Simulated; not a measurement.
```xyz
8

C     0.0641   -0.7671    0.6508
Ga    0.5387    0.4204    2.1366
S    -0.8816    1.9777    2.8029
H     0.8015   -0.6644   -0.1612
H     0.0904   -1.8163    0.9855
H    -0.9354   -0.5512    0.2475
H     1.8734    0.4001    2.9538
H    -1.8376    1.6723    1.8981
```

Geometry: PBE0-D3(BJ)/def2-SVP.

Method: isolated molecule in a Gaussian basis; Kohn-Sham density functional theory, functional PBE0.

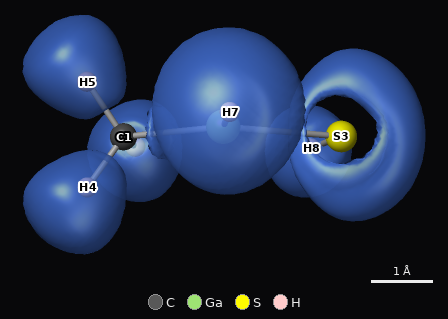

CH5GaS (SMILES [CH3][GaH][SH]). Isosurface of the ELF at 0.85 (blue), seen from one side. Core shells and regions of very low density are left out.

Q: Describe the localisation domains.

A: At this value the surface marks out five regions around hydrogen nuclei, one lobe of the valence shell of C pointing towards Ga (polar bonds) and one region wrapped around S (its valence shell).

Values along some short contacts:
C–Ga (1.96 Å): the ELF peaks at about 0.90 in the valence shell of C, 0.7 Å from its nucleus, and is about 0.55 at the midpoint. Ga–S (2.21 Å): the ELF peaks at about 0.85 in the valence shell of S, 0.9 Å from its nucleus, and is about 0.70 at the midpoint.

The run behind this (8 atoms in its input) took 17 s of wall time on 2 threads of Intel Xeon at 2.5 GHz (Skylake/Cascade Lake). The command was `dft run input.yaml --threads 2 --pin off --max-ram 4350MiB --events-out events.jsonl --progress --plain --runs-dir runs`. The host was shared, so the time is rough. The program was a development build.
